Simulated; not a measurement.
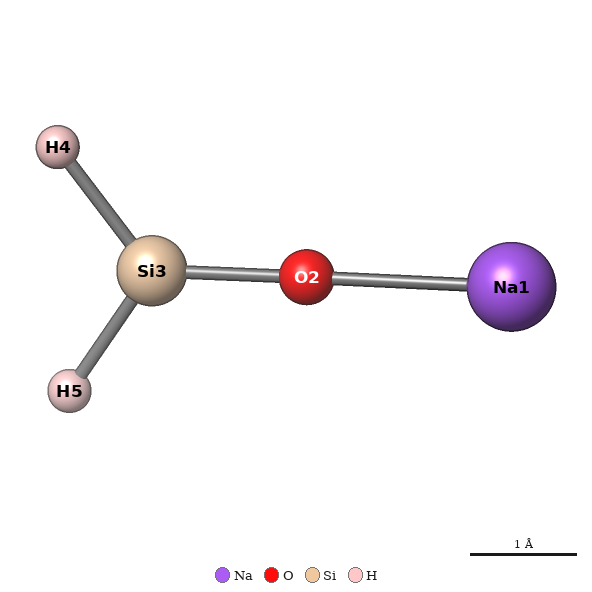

Figure made from data computed with an electronic-structure code.

Orthographic view. Atoms fade into the background with distance from the viewer. State: charge +1, singlet. Geometry: atoms displaced at random (about 0.07 Å) from a stationary point of GFN2-xTB.

Give the distance matrix in Å.

| atom | Na1 | O2 | Si3 | H4 | H5 |
| --- | --- | --- | --- | --- | --- |
| Na1 | 0.00 |  |  |  |  |
| O2 | 1.98 | 0.00 |  |  |  |
| Si3 | 3.45 | 1.47 | 0.00 |  |  |
| H4 | 4.51 | 2.66 | 1.48 | 0.00 |  |
| H5 | 4.43 | 2.59 | 1.48 | 2.40 | 0.00 |

Cost: the CCSD(T)/def2-TZVPP run behind this (5 atoms in its input) took 34 s of wall time on 4 threads (processor not recorded). The program was a development build.
